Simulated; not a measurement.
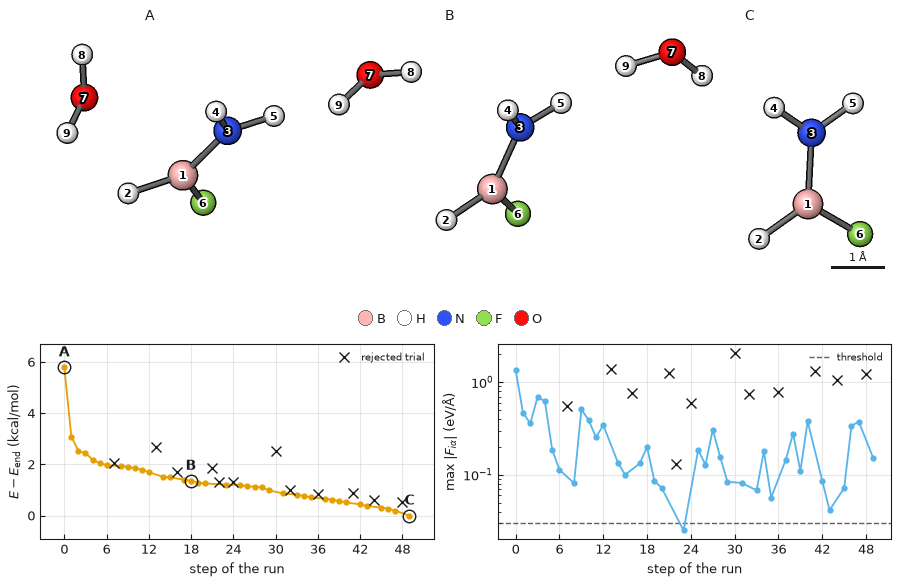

Frames of a relaxation of BNH$_{5}$OF, marked on the history of the run. A ball-and-stick model, seen at a tilt.

The run was meant to prepare an end point of a later path (reaction) calculation, from a guessed geometry; whether the relaxed structure still is that end point isn't judged here.

Computed with an electronic-structure code, RHF/6-31G*.

The input:
```yaml
crystal:
  periodic: [false, false, false]
  atoms:
    - { symbol: B, position_ang: [0.037153, -0.1644, -0.206755] }
    - { symbol: H, position_ang: [-0.092263, -0.552201, 0.91125] }
    - { symbol: "N", position_ang: [1.284956, -0.176777, -0.830492] }
    - { symbol: H, position_ang: [2.114788, -0.485725, -0.379645] }
    - { symbol: H, position_ang: [1.414408, 0.122579, -1.771583] }
    - { symbol: F, position_ang: [-1.044924, 0.180528, -0.892105] }
    - { symbol: O, position_ang: [-0.032166, 1.927997, 1.365701] }
    - { symbol: H, position_ang: [0.858786, 2.197729, 1.547335] }
    - { symbol: H, position_ang: [-0.146338, 1.080869, 1.824294] }
basis:
  gaussian: { orbitals: "6-31G*" }
hamiltonian:
  xc: hf
relax:
  f_tol: 0.03
  max_steps: 50
```

Run as
```bash
dft run input.yaml --threads 1 --pin off --max-ram 2048MiB --backend cpu --events-out ev --progress --plain --runs-dir out
```

Q: What happens along the run?

A: The relaxation stopped without meeting its thresholds, so the last structure isn't shown to be converged. It used up its limit of 50 steps. Over 37 accepted moves (49 points after the start) the energy falls by 5.79 kcal/mol. Largest force component: 1.3 eV/Å at the start, 0.15 eV/Å at the end. The line search rejected the trial steps at points 7, 13, 16, 21, 22, 24, 30, 32 and more of the run, counted from 0. The forces were under the threshold at step 23 (counted from 0), but the run went on from there. The largest move after the best rigid fit is that of H9, 1.50 Å. Largest moves by element: H 1.50 Å, F 1.36 Å, O 1.26 Å, B 0.73 Å, N 0.46 Å. Some distances before and after: O7–H9 0.970 → 0.949 Å, N3–H4 0.994 → 0.998 Å, B1–F6 1.326 → 1.331 Å. From step 0 to 18: H9 moves most (0.78 Å), energy −4.43 kcal/mol. From step 18 to 49: F6 moves most (1.07 Å), energy −1.36 kcal/mol.

```
step  E − E(0), kcal/mol  largest force component, eV/Å      note
   0                0.00                         1.3499          
   1               -2.70                         0.4678          
   2               -3.26                         0.3580          
   3               -3.34                         0.6907          
   4               -3.60                         0.6233          
   5               -3.74                         0.1867          
   6               -3.81                         0.1129          
   7               -3.72                         0.5547  rejected
   8               -3.86                         0.0811          
   9               -3.87                         0.5087          
  10               -3.94                         0.3883          
  12               -4.09                         0.3446          
  14               -4.27                         0.1353          
  16               -4.08                         0.7707  rejected
  18               -4.43                         0.1990          
  20               -4.53                         0.0721          
  22               -4.49                         0.1320  rejected
  24               -4.47                         0.6032  rejected
  26               -4.63                         0.1281          
  28               -4.68                         0.1573          
  31               -4.92                         0.0815          
  33               -4.97                         0.0678          
  35               -5.07                         0.0566          
  37               -5.12                         0.1451          
  39               -5.22                         0.1098          
  41               -4.89                         1.3228  rejected
  43               -5.41                         0.0414          
  45               -5.47                         0.0720          
  47               -5.60                         0.3756          
  49               -5.79                         0.1500
```

Limits of the set-up: Hartree-Fock leaves out electron correlation.

Run time: the run behind this (9 atoms in its input) lasted 75 s of wall time on one thread of Intel Xeon Platinum 8259CL (Skylake/Cascade Lake), with a peak memory of 0.16 GiB. The host was shared, so the time is rough. The program was a development build.
